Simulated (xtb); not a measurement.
## Run report: C₂H₃BrFGa, calculation of the molecule and its ions

The run: calculation of the molecule and its ions of C₂H₃BrFGa, SMILES C=[CH][Ga]([F])[Br]. Method and program: GFN1-xTB (xtb 6.7.1).

The geometry was optimised with GFN2-xTB.

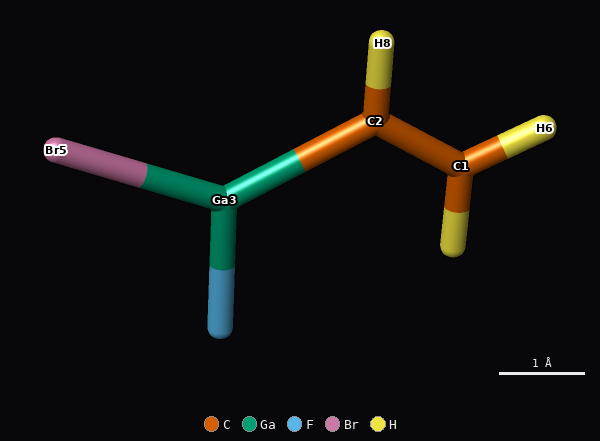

**Figure 1.** The structure (stick view, seen at a tilt; atoms are numbered from 1 in the order of the input). Sticks mark near contacts. Bond lengths as drawn: Br–Ga 2.30 Å, C–C 1.32 Å, C–Ga 2.02 Å, C–H 1.08 Å and F–Ga 1.76 Å.

### Input file (geom.xyz)
```
8

C     -0.94234000    -0.54684000     1.03127300
C      0.10505000     0.20656300     0.75108900
Ga     0.72237100     0.35566400    -1.16995200
F     -0.21956800    -0.56237600    -2.34543200
Br     2.46921200     1.53883400    -2.07357200
H     -1.31385300    -0.66104800     2.04067000
H     -1.47826700    -1.08622800     0.26040600
H      0.65739400     0.75542100     1.50551700
```

Launched with:
```bash
xtb geom.xyz --vipea --acc 100 --chrg 0 --gfn2 -P 1 > out.txt 2> xtb.err
```

### Log
```
* xtb version 6.7.1
   ID    Z sym.   atoms
    1    6 C      1, 2
    2   31 Ga     3
    3    9 F      4
    4   35 Br     5
    5    1 H      6-8

           -------------------------------------------------
          |                Calculation Setup                |
           -------------------------------------------------

          program call               : xtb geom.xyz --vipea --acc 100 --chrg 0 --gfn2 -P 1
          coordinate file            : geom.xyz
          omp threads                :                     1

           -------------------------------------------------
          |                 G F N 1 - x T B                 |
           -------------------------------------------------

      * Hamiltonian:
        H0-scaling (s, p, d)           1.850000    2.250000    2.000000
        zeta-weighting                 0.000000
      * Dispersion:
        s8                             2.400000
        a1                             0.630000
        a2                             5.000000
        s9                             0.000000
      * Repulsion:
        kExp                           1.500000
        rExp                           1.000000
      * Coulomb:
        alpha                          2.000000
        third order                    atomic
        anisotropic                    false
      * Halogen bond correction:
        rad-scale                      1.300000
        damping                        0.440000

          ...................................................
          :                      SETUP                      :
          :.................................................:
          :  # basis functions                  38          :
          :  # atomic orbitals                  36          :
          :  # shells                           18          :
          :  # electrons                        28          :
          :  # halogen bonds                     0          :
          :  max. iterations                   250          :
          :  Hamiltonian                  GFN1-xTB          :
          :  restarted?                      false          :
          :  GBSA solvation                  false          :
          :  PC potential                    false          :
          :  electronic temp.          300.0000000     K    :
          :  accuracy                  100.0000000          :
          :  -> integral cutoff          0.2000000E+02      :
          :  -> integral neglect         0.1000000E-05      :
          :  -> SCF convergence          0.1000000E-03 Eh   :
          :  -> wf. convergence          0.2000000E-02 e    :
          :  Broyden damping             0.4000000          :
          :  net charge                          0          :
          :  unpaired electrons                  0          :
          ...................................................

 iter      E             dE          RMSdq      gap      omega  full diag
   1    -16.2633167 -0.162633E+02  0.767E+00    3.78       0.0  T
   2    -16.3220296 -0.587129E-01  0.474E+00    4.70       1.0  T
   3    -16.3127269  0.930270E-02  0.288E+00    3.70       1.0  T
   4    -16.3683120 -0.555851E-01  0.367E-01    4.61       1.0  T
   5    -16.3695175 -0.120552E-02  0.918E-02    4.59       1.0  T
   6    -16.3695482 -0.307374E-04  0.191E-02    4.59       1.8  T
   7    -16.3695499 -0.170123E-05  0.918E-03    4.59       3.9  T

   *** convergence criteria satisfied after 7 iterations ***

         #    Occupation            Energy/Eh            Energy/eV
      -------------------------------------------------------------
         1        2.0000           -0.7687686             -20.9193
       ...           ...                  ...                  ...
         8        2.0000           -0.4809210             -13.0865
         9        2.0000           -0.4806764             -13.0799
        10        2.0000           -0.4732157             -12.8769
        11        2.0000           -0.4611240             -12.5478
        12        2.0000           -0.4569029             -12.4330
        13        2.0000           -0.4526377             -12.3169
        14        2.0000           -0.4321443             -11.7592 (HOMO)
        15                         -0.2635746              -7.1722 (LUMO)
        16                         -0.2488165              -6.7706
        17                         -0.1576109              -4.2888
        18                         -0.1363924              -3.7114
        19                         -0.1135844              -3.0908
       ...                                ...                  ...
        36                          0.6732384              18.3197
      -------------------------------------------------------------
                  HL-Gap            0.1685696 Eh            4.5870 eV
             Fermi-level           -0.3478595 Eh           -9.4657 eV

 SCC (total)                   0 d,  0 h,  0 min,  0.022 sec
 SCC setup                      ...        0 min,  0.000 sec (  0.925%)
 Dispersion                     ...        0 min,  0.000 sec (  0.303%)
 classical contributions        ...        0 min,  0.000 sec (  0.127%)
 integral evaluation            ...        0 min,  0.006 sec ( 26.445%)
 iterations                     ...        0 min,  0.005 sec ( 23.788%)
 molecular gradient             ...        0 min,  0.010 sec ( 46.461%)
 printout                       ...        0 min,  0.000 sec (  1.785%)

         :::::::::::::::::::::::::::::::::::::::::::::::::::::
         ::                     SUMMARY                     ::
         :::::::::::::::::::::::::::::::::::::::::::::::::::::
         :: total energy             -16.246008796932 Eh    ::
         :: gradient norm              0.041491882093 Eh/a0 ::
         :: HOMO-LUMO gap              4.587012950735 eV    ::
         ::.................................................::
         :: SCC energy               -16.369549928544 Eh    ::
         :: -> electrostatic           0.033731663697 Eh    ::
         :: repulsion energy           0.126074560433 Eh    ::
         :: dispersion energy         -0.002533428821 Eh    ::
         :: halogen bond corr.         0.000000000000 Eh    ::
         :: add. restraining           0.000000000000 Eh    ::
         :: total charge               0.000000000000 e     ::
         :::::::::::::::::::::::::::::::::::::::::::::::::::::

           -------------------------------------------------
          |        vertical delta SCC IP calculation        |
           -------------------------------------------------

 iter      E             dE          RMSdq      gap      omega  full diag
   1    -15.8165590 -0.158166E+02  0.154E+00    4.59       0.0  T
   2    -15.8228551 -0.629615E-02  0.950E-01    4.57       1.0  T
   3    -15.8217310  0.112415E-02  0.867E-01    4.42       1.0  T
   4    -15.8261363 -0.440537E-02  0.484E-01    4.52       1.0  T
   5    -15.8282808 -0.214447E-02  0.157E-01    4.48       1.0  T
   6    -15.8284272 -0.146437E-03  0.725E-02    4.46       1.0  T
   7    -15.8284660 -0.387101E-04  0.194E-02    4.47       1.8  T
   8    -15.8284698 -0.381850E-05  0.118E-02    4.48       3.0  T
     SCC iter.                  ...        0 min,  0.005 sec
     gradient                   ...        0 min,  0.010 sec
------------------------------------------------------------------------
empirical IP shift (eV):    4.8455
delta SCC IP (eV):    9.8780
------------------------------------------------------------------------
           -------------------------------------------------
          |        vertical delta SCC EA calculation        |
           -------------------------------------------------

 iter      E             dE          RMSdq      gap      omega  full diag
   1    -16.4417698 -0.164418E+02  0.342E+00    0.50       0.0  T
   2    -16.4270676  0.147022E-01  0.274E+00    0.73       1.0  T
   3    -16.4874309 -0.603632E-01  0.180E+00    0.29       1.0  T
   4    -16.4832175  0.421332E-02  0.160E+00    0.16       1.0  T
   5    -16.5002331 -0.170156E-01  0.119E+00    0.21       1.0  T
   6    -16.5063269 -0.609381E-02  0.943E-01    0.14       1.0  T
   7    -16.5149667 -0.863981E-02  0.462E-01    0.01       1.0  T
   8    -16.5176930 -0.272630E-02  0.818E-02    0.02       1.0  T
   9    -16.5174414  0.251634E-03  0.180E-01    0.04       1.0  T
  10    -16.5178085 -0.367064E-03  0.356E-02    0.02       1.0  T
  11    -16.5178155 -0.706596E-05  0.306E-02    0.02       1.2  T
  12    -16.5178277 -0.121260E-04  0.553E-03    0.02       6.4  T
  13    -16.5178279 -0.278590E-06  0.278E-03    0.02      12.7  T
     SCC iter.                  ...        0 min,  0.007 sec
     gradient                   ...        0 min,  0.012 sec
------------------------------------------------------------------------
empirical EA shift (eV):    4.8455
delta SCC EA (eV):   -0.8107
------------------------------------------------------------------------
           -------------------------------------------------
          |                Property Printout                |
           -------------------------------------------------

    * Orbital Energies and Occupations

         #    Occupation            Energy/Eh            Energy/eV
      -------------------------------------------------------------
         1        2.0000           -0.5738471             -15.6152
       ...           ...                  ...                  ...
         3        2.0000           -0.4244169             -11.5490
         4        2.0000           -0.3803346             -10.3494
         5        2.0000           -0.3508929              -9.5483
         6        2.0000           -0.3287885              -8.9468
         7        2.0000           -0.2983500              -8.1185
         8        2.0000           -0.2873658              -7.8196
         9        2.0000           -0.2861012              -7.7852
        10        2.0000           -0.2750534              -7.4846
        11        2.0000           -0.2530722              -6.8864
        12        2.0000           -0.2494196              -6.7871
        13        2.0000           -0.2335570              -6.3554
        14        2.0000           -0.2212532              -6.0206
        15        0.6125           -0.0401507              -1.0926 (HOMO)
        16        0.3875           -0.0392808              -1.0689 (LUMO)
        17                          0.0432681               1.1774
        18                          0.0672148               1.8290
        19                          0.0875937               2.3835
        20                          0.0946611               2.5759
        21                          0.0964953               2.6258
        22                          0.1040406               2.8311
        23                          0.1271109               3.4589
        24                          0.1634511               4.4477
        25                          0.1657352               4.5099
        26                          0.1820141               4.9529
       ...                                ...                  ...
        36                          0.8757284              23.8298
      -------------------------------------------------------------
                  HL-Gap            0.0008699 Eh            0.0237 eV
             Fermi-level           -0.0852089 Eh           -2.3187 eV

  Mulliken/CM5 charges         n(s)   n(p)   n(d)
     1C    -0.17861 -0.27903   1.002  3.177  0.000
     2C    -0.19205 -0.24229   1.055  3.137  0.000
     3Ga    0.08030  0.05668   1.350  1.119  0.450
     4F    -0.43233 -0.44741   1.798  5.634  0.000
     5Br   -0.20332 -0.17696   1.899  5.233  0.071
     6H    -0.04195  0.01087   1.042  0.000  0.000
     7H    -0.00438  0.05022   1.004  0.000  0.000
     8H    -0.02766  0.02791   1.028  0.000  0.000

Wiberg/Mayer (AO) data.
largest (>0.10) Wiberg bond orders for each atom

 ---------------------------------------------------------------------------
     #   Z sym  total        # sym  WBO       # sym  WBO       # sym  WBO
 ---------------------------------------------------------------------------
     1   6 C    3.629 --     2 C    1.589     6 H    0.965     7 H    0.962
     2   6 C    3.629 --     1 C    1.589     8 H    0.948     3 Ga   0.946
     3  31 Ga   3.222 --     5 Br   1.240     2 C    0.946     4 F    0.869
     4   9 F    0.970 --     3 Ga   0.869
     5  35 Br   1.389 --     3 Ga   1.240
     6   1 H    1.000 --     1 C    0.965
     7   1 H    1.008 --     1 C    0.962
     8   1 H    1.011 --     2 C    0.948
 ---------------------------------------------------------------------------

Topologies differ in total number of bonds
Writing topology from bond orders to xtbtopo.mol

 dipole moment from electron density (au)
     X       Y       Z
  -0.9043  -0.3632   1.9624  total (Debye):    5.569

           -------------------------------------------------
          | TOTAL ENERGY              -16.394286811372 Eh   |
          | GRADIENT NORM               0.133152423486 Eh/α |
          | HOMO-LUMO GAP               0.023670183807 eV   |
           -------------------------------------------------

------------------------------------------------------------------------
------------------------------------------------------------------------
 total:
 *  cpu-time:     0 d,  0 h,  0 min,  0.082 sec
 * ratio c/w:     0.965 speedup
 SCF:
 *  cpu-time:     0 d,  0 h,  0 min,  0.066 sec
 * ratio c/w:     0.957 speedup
```

### Standard error
```
normal termination of xtb
```

### Key numbers

```json
{"quantity": "outcome", "value": "converged"}
{"quantity": "electrons treated", "value": "28"}
{"quantity": "total energy", "value": "−16.246009 hartree"}
{"quantity": "dispersion energy", "value": "−0.002533 hartree"}
{"quantity": "basis functions", "value": "38"}
{"quantity": "hardware", "value": "1 thread of Intel Xeon @ 2.50GHz (Skylake/Cascade Lake), 189 GiB of memory available, shared host"}
{"quantity": "peak memory", "value": "0.073 GiB"}
```

### Remarks

Settings noted for this run: method = gfn2-xtb; task = vipea; x = {"accuracy": 100}; geo = {"prev": "A"}. These settings are looser than, or depart from, a standard set-up, so the numbers are not reference values for this system.
